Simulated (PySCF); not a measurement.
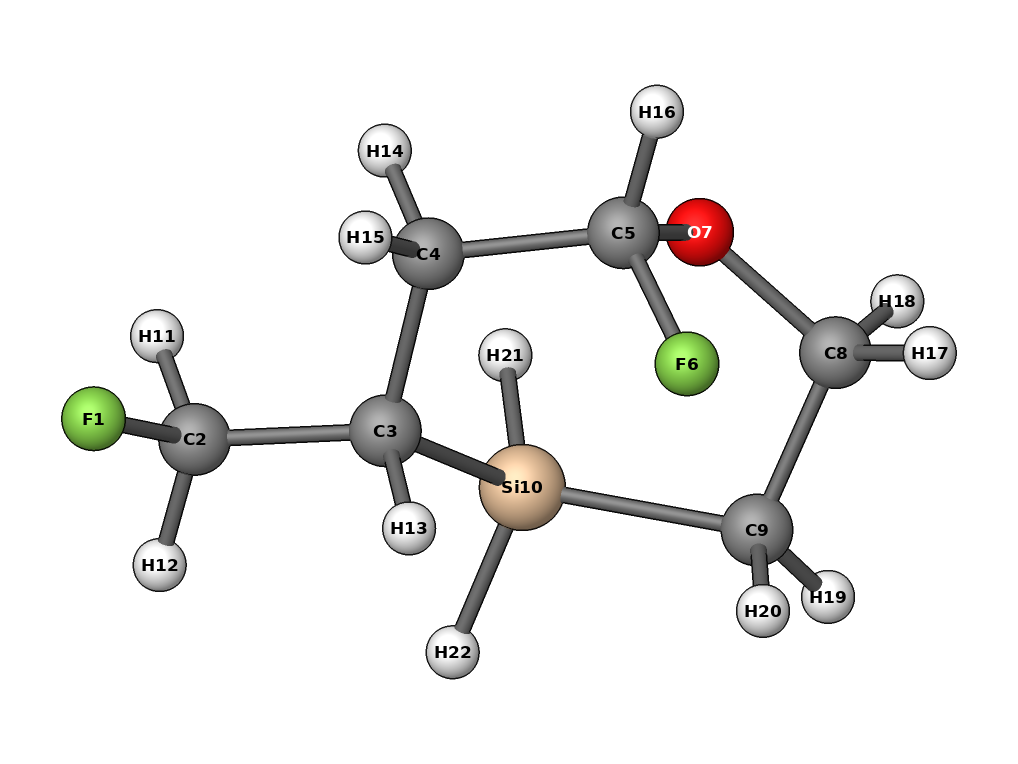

The questions are on isotropic NMR shieldings of the F atoms. The geometry was computed by an optimisation with GFN2-xTB. No frequency run is at hand to confirm it as a minimum. Method: GIAO PBE0/pcSseg-1 NMR shielding, non-relativistic, gas phase (PySCF 2.14.0).

Give the isotropic NMR shieldings of the F atoms atom by atom.

```tsv
atom	σ (ppm)
F1	407.6
F6	343.3
```

The geometry is semi-empirical. Around Si such bond lengths and angles can be off by a tenth of an ångström or more and by several degrees, and values that hang on the shape move with them.

The PBE0/pcSseg-1 NMR shielding run behind this (22 atoms in its input) took 2.6 min of wall time on one thread of Intel Xeon at 2.5 GHz, with a peak memory of 1.1 GiB. The host was shared with other jobs.
